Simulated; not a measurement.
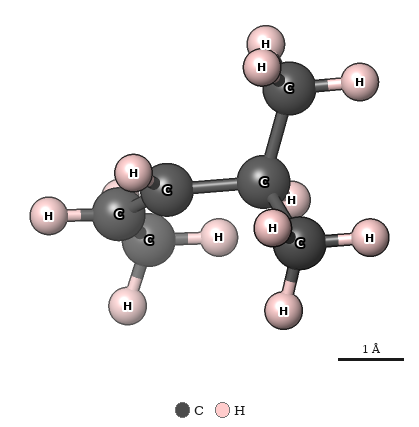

Figure 1. The input geometry (ball-and-stick view, seen at a tilt). Bond lengths as drawn: C–C 1.33 to 1.53 Å and C–H 1.09 Å.

Single-point calculation, with input and output: C₆H₁₂

- system: C₆H₁₂ (cis-4-Methyl-2-pentene)
- method: r2SCAN/6-31G*, RKS

The geometry comes from this level: PBE0-D4/def2-TZVP.

## Input file
```yaml
crystal:
  periodic: [false, false, false]
  atoms:
    - {symbol: C, position_ang: [1.246440, -1.936650, -0.997750]}
    - {symbol: C, position_ang: [1.663220, -0.680150, -0.310810]}
    - {symbol: C, position_ang: [0.880010, 0.277490, 0.176940]}
    - {symbol: C, position_ang: [-0.615120, 0.345760, 0.164700]}
    - {symbol: C, position_ang: [-1.082920, 1.569170, -0.619110]}
    - {symbol: C, position_ang: [-1.155190, 0.380110, 1.591960]}
    - {symbol: H, position_ang: [1.670340, -1.985420, -2.005930]}
    - {symbol: H, position_ang: [0.164380, -2.034520, -1.084530]}
    - {symbol: H, position_ang: [1.621320, -2.813910, -0.460770]}
    - {symbol: H, position_ang: [2.737830, -0.546660, -0.204310]}
    - {symbol: H, position_ang: [1.364960, 1.131200, 0.650620]}
    - {symbol: H, position_ang: [-1.014530, -0.545910, -0.327910]}
    - {symbol: H, position_ang: [-2.174290, 1.634770, -0.627320]}
    - {symbol: H, position_ang: [-0.697160, 2.487970, -0.166630]}
    - {symbol: H, position_ang: [-0.733000, 1.534310, -1.652960]}
    - {symbol: H, position_ang: [-0.771760, 1.253440, 2.128650]}
    - {symbol: H, position_ang: [-0.857590, -0.510650, 2.149170]}
    - {symbol: H, position_ang: [-2.246940, 0.439640, 1.595970]}
basis:
  gaussian: {orbitals: 6-31G_st_-spherical.json}
hamiltonian: {xc: {name: r2SCAN}}
accuracy: high
output: {orbitals: {seedname: orbitals}}
```

Hardware: 1 thread of Arm Neoverse V1, 24 GiB of memory available, shared host.

Launch command:
```bash
dft run molecule.yaml --threads 1 --pin off --max-ram 3480MiB --events-out events.jsonl --progress --plain --runs-dir runs
```

## What the program printed
```
Functional definition: r2SCAN
  name "r2SCAN"
  parameter k0 = 0.174
  parameter k1 = 0.065
  parameter a1 = 4.9479
  exchange = r2scan_x(k0 = k0, k1 = k1, a1 = a1)
  correlation = r2scan_c
2809 factors; integrals over basis functions are off by at most 3.1e-9 eV
mean field evaluation 1: about -6401.8580 eV, gradient 6.6e1 eV
mean field evaluation 2: about -6396.2315 eV, gradient 8.0e1 eV
mean field evaluation 4: about -6413.0786 eV, gradient 5.9e0 eV
mean field evaluation 8: about -6413.1600 eV, gradient 6.6e-2 eV
mean field evaluation 16: about -6413.1600 eV, gradient 3.9e-6 eV
mean field -6413.15999435 eV, -235.6792827964 hartree, gradient 7.6e-8 eV, S^2 0.000000; 0 other end points of the search recorded, 0 dependent functions left out
reference -6413.15999502 eV, -235.6792828209 hartree; 24, 24 occupied and 84, 84 virtual orbitals, 2809 factors
Total energy: -6413.15999502 eV, -235.6792828209 hartree
```

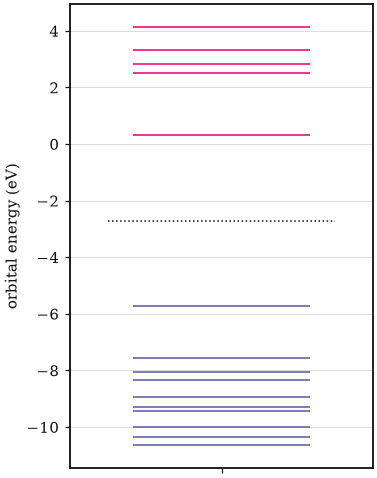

Figure 2. Orbital energies near the frontier; the dotted line parts filled from empty levels, and levels within 0.02 eV of each other stand side by side. Highest filled −5.74 eV, lowest empty 0.32 eV, 6.06 eV apart.

## Results in brief

| quantity | value |
| --- | --- |
| outcome | converged |
| total energy | −235.679283 hartree |
| basis functions | 108 |
| SCF solution under orbital rotations | stable |
| HOMO | −5.74 eV |
| LUMO | 0.32 eV |
| wall time | 26 s |
| peak memory | 0.45 GiB |
